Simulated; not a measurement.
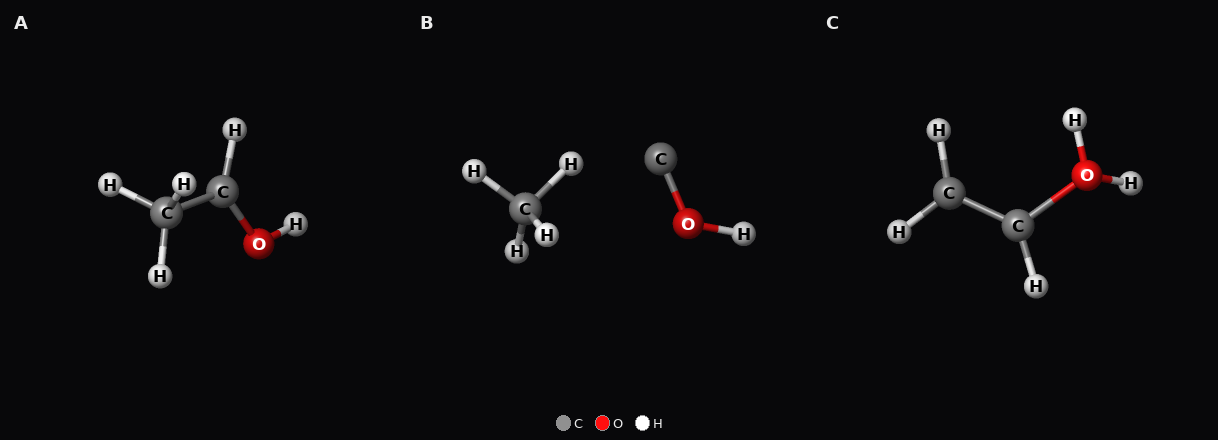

3 stationary structures of one formula. Charge +1, singlet. Geometries: PBE0-D4/def2-TZVP. Electronic energies: RHF-CCSD(T) (frozen core)/def2-TZVPP, without zero-point energy. No frequency run is at hand to confirm each as a minimum. Each is one conformer, not always the lowest.

Which structure is the most stable?

Answer. A is lowest (Cs); C lies 22.9 kcal/mol above it (C1), B lies 80.9 kcal/mol above it (Cs).

Run times: 3 timed runs behind this (CCSD(T)/def2-TZVPP; inputs of 8 atoms) needed 32 to 34 s of wall time each, on 2 threads of Arm Neoverse N1. The hosts were shared with other jobs. The program was a development build.
